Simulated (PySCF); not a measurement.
C6H15BFN (SMILES CC[C@H]([BH2-][NH2+]C)/C=C\F)

The calculation's input:

```
{"job": {"kind": "nmr", "xc": "PBE0", "basis": "pcSseg-1"}, "charge": 0, "multiplicity": 1}
C     -3.071936    -0.045960    -0.904393
C     -1.780024    -0.849229    -0.788486
C     -0.607268    -0.010778    -0.275094
B      0.804819    -0.876877    -0.310519
N      1.960514     0.203956     0.077525
C      3.327224    -0.307118     0.066694
C     -0.867339     0.468950     1.104049
C     -0.433099     1.600600     1.635765
F      0.298314     2.504977     0.907642
H     -3.372675     0.340892     0.067403
H     -3.877992    -0.665787    -1.293056
H     -2.935772     0.798899    -1.577223
H     -1.933806    -1.697799    -0.118890
H     -1.516991    -1.251407    -1.768006
H     -0.499480     0.858953    -0.934021
H      0.847555    -1.733402     0.515190
H      1.050339    -1.259243    -1.409750
H      1.719035     0.555274     1.002170
H      1.863817     0.981984    -0.571238
H      3.400504    -1.138994     0.764052
H      3.559859    -0.680153    -0.928504
H      4.051524     0.461460     0.343245
H     -1.417190    -0.191754     1.758589
H     -0.581667     1.952319     2.644412
```

Run with:

```sh
OMP_NUM_THREADS=1 python probes_run.py task.json out
```

Geometry: GFN2-xTB.

All numbers below come from PBE0/pcSseg-1, SCF density, gas phase, non-relativistic (PySCF).

Predict the electron density and electron localisation function between the atoms.

Answer. C–N (1.46 Å): the density is about 1.9 e/Å³ at the midpoint; the ELF peaks at about 0.95 between the atoms (a shared electron pair).
B–N (1.63 Å): ρ is about 1.2 e/Å³ halfway; the ELF peaks at about 0.95 between the atoms (a shared but strongly polarised pair).
C–B (1.66 Å): ρ at the midpoint is about 1.2 e/Å³; the ELF peaks at about 0.95 between the atoms; a covalent bond.

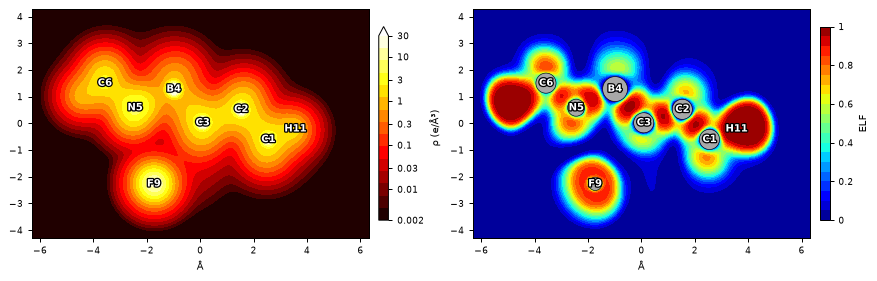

Computed electron density and electron localisation function on the plane of atoms C2, C3 and B4, in this order. Grey discs cover the atomic cores in the ELF map. 

The PBE0/pcSseg-1 NMR shielding run behind this (24 atoms in its input) took 71 s of wall time on one thread of Arm Neoverse V1, with a peak memory of 1.1 GiB. The host was shared, so the time is rough.
